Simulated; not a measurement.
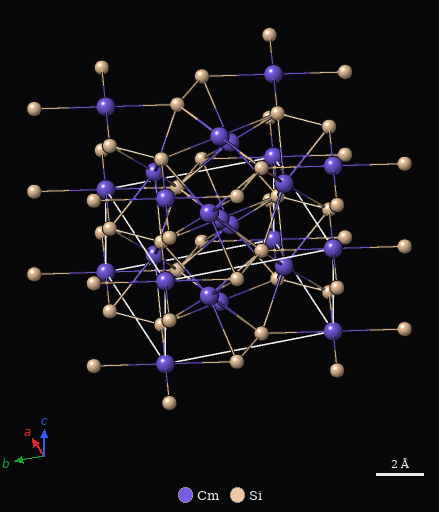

Starting structure of solid Cm$_{3}$Si$_{2}$ (built on the U3Si2 type). A ball-and-stick model of the cell of the calculation, repeated 1 × 1 × 2 with one cell outlined, seen from a free direction.

Method: DFT PBE, scalar-relativistic, plane waves, PAW.

Input file:
```yaml
crystal:
  lattice:
    - [7.6033684851, 0.0, 0.0]
    - [0.0, 7.6033684851, 0.0]
    - [0.0, 0.0, 4.2188795002]
  atoms:
    - { symbol: Cm, position: [0.0, 0.0, 0.0], spin: 7.49 }
    - { symbol: Cm, position: [0.5, 0.5, 0.0], spin: -7.49 }
    - { symbol: Cm, position: [0.1773282013, 0.6773282013, 0.5], spin: 7.45 }
    - { symbol: Cm, position: [0.6773282013, 0.8226717987, 0.5], spin: -7.45 }
    - { symbol: Cm, position: [0.3226717987, 0.1773282013, 0.5], spin: -7.45 }
    - { symbol: Cm, position: [0.8226717987, 0.3226717987, 0.5], spin: 7.45 }
    - { symbol: Si, position: [0.3865458323, 0.8865458323, 0.0] }
    - { symbol: Si, position: [0.8865458323, 0.6134541677, 0.0] }
    - { symbol: Si, position: [0.1134541677, 0.3865458323, 0.0] }
    - { symbol: Si, position: [0.6134541677, 0.1134541677, 0.0] }
basis:
  ecutwfc: 420
  ecutrho_ratio: 4
kpoints:
  mp_grid: { grid: [4, 4, 6] }
hamiltonian:
  xc: pbe
scf:
  occupations: { method: gaussian, width: 0.05 }
  lower_state_search: "off"
output:
  forces: true
  stress: true
  eigenvalues: true
  populations: true
magnetization:
  spin_polarized: true
relax:
  f_tol: 0.01
  max_steps: 40
  cell: { stress_tol: 0.1, fix: [volume] }
checkpoint:
  read: start.run
  write: ck
  compress: false
  write_wavefunctions: false
  write_every: 100000
```

Predict the outcome.

Answer. The energy falls by 0.9 meV per atom in 3 accepted moves (4 points after the start). The largest force component goes from 0.065 to 0.00098 eV/Å. Pressure: −0.42 GPa at the start and −0.36 GPa at the end. At 1 point the geometry stayed and the basis and grid were re-selected for the new cell (energy shift of less than 0.05 meV per atom at most each time). The largest moves relative to the cell, 0.023 Å, are those of Si7, Si8, Si9 and Si10. Si8 goes along [1 1 0]. Largest moves by element: Si 0.023 Å, Cm 0.011 Å. The drawn cell changes at constant volume: a 7.603 → 7.563 Å (−0.5 %), b 7.603 → 7.580 Å (−0.3 %), c 4.219 → 4.254 Å (+0.8 %). Among the contacts that change: Cm1–Si8 3.063 → 3.033 Å, Cm3–Si9 3.094 → 3.114 Å, Si7–Si10 2.440 → 2.430 Å, Cm1–Si10 3.063 → 3.067 Å. The space group (tolerance 0.01 Å) goes from P4/mbm (No. 127) to Pbam (No. 55). The run may lie on a higher electronic state than the lowest, so the end point isn't shown to be the ground-state structure. The run took of the order of 10 core-minutes on a shared host.

Step by step:

| step | E − E(0), meV/atom | largest force component, eV/Å | pressure, GPa | note |
| --- | --- | --- | --- | --- |
| 0 | 0.00 | 0.0653 | -0.42 |  |
| 1 | -0.88 | 0.0393 | -0.36 |  |
| 2 | -0.94 | 0.0079 | -0.36 |  |
| 3 | -0.94 | 0.0010 | -0.36 |  |
| 4 | -0.94 | 0.0010 | -0.36 | same geometry, new basis |

The structure at the end:

```
CELL_PARAMETERS angstrom
7.56278 0.00000 0.00000
0.00000 7.58037 0.00000
0.00000 0.00000 4.25439
ATOMIC_POSITIONS crystal
Cm 0.00000 0.00000 0.00000
Cm 0.50000 0.50000 0.00000
Cm 0.17875 0.67689 0.50000
Cm 0.67875 0.82311 0.50000
Cm 0.32125 0.17689 0.50000
Cm 0.82125 0.32311 0.50000
Si 0.38867 0.88443 0.00000
Si 0.88867 0.61557 0.00000
Si 0.11133 0.38443 0.00000
Si 0.61133 0.11557 0.00000
```

The end point in the same view:

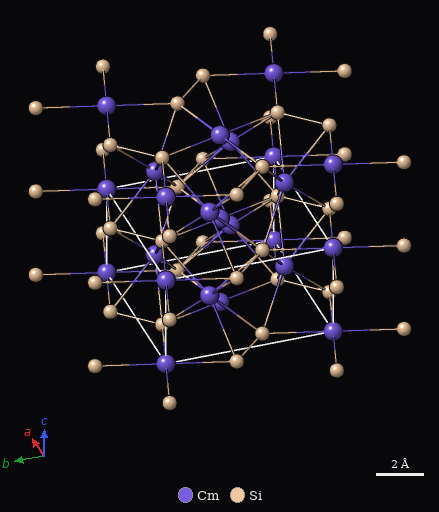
